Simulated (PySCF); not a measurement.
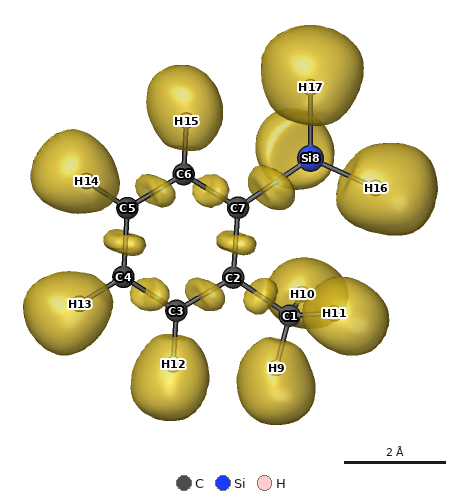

Figure. C7H9Si (SMILES Cc1ccccc1[SiH2]) (doublet). Isosurface of the electron localisation function at 0.85 (yellow), seen at a tilt. Core shells and regions of very low density are left out.

Geometry: GFN2-xTB.

Theory: UKS B3LYP, pcH-1 on C H Si, non-relativistic, mean-field spin-orbit, GIAO in PySCF.

```xyz
17

C    -1.2306   -1.7149   -0.1236
C    -0.1206   -0.7094   -0.0843
C     1.1850   -1.1065   -0.3050
C     2.2329   -0.1981   -0.2745
C     1.9681    1.1384   -0.0140
C     0.6735    1.5507    0.2089
C    -0.4033    0.6489    0.1723
Si   -2.0980    1.2760    0.5197
H    -0.8372   -2.7220   -0.2425
H    -1.8146   -1.6767    0.7965
H    -1.9045   -1.5087   -0.9558
H     1.3919   -2.1496   -0.5039
H     3.2453   -0.5297   -0.4509
H     2.7761    1.8558    0.0137
H     0.4753    2.5949    0.4097
H    -3.2933    0.5539    0.1289
H    -2.2530    2.7089    0.6949
```

What do the ELF domains correspond to?

Answer. The surface consists of seven regions between bonded C–C atoms (shared pairs), one region between bonded C–Si atoms (shared pairs), nine regions around hydrogen nuclei and one lobe on Si, pointing away from the bonds (non-bonding electrons).

Values along some short contacts:
C–C (1.38 Å): the ELF peaks at about 0.95 between the atoms (localised, covalent bonding). C–Si (1.84 Å): the ELF peaks at about 0.95 between the atoms, as expected for a covalent bond.

Timing: the PySCF run behind this (17 atoms in its input) needed 2.3 min of wall time on one thread of Intel Xeon Platinum 8259CL, with a peak memory of 1.1 GiB. The host was shared, so the time is rough.
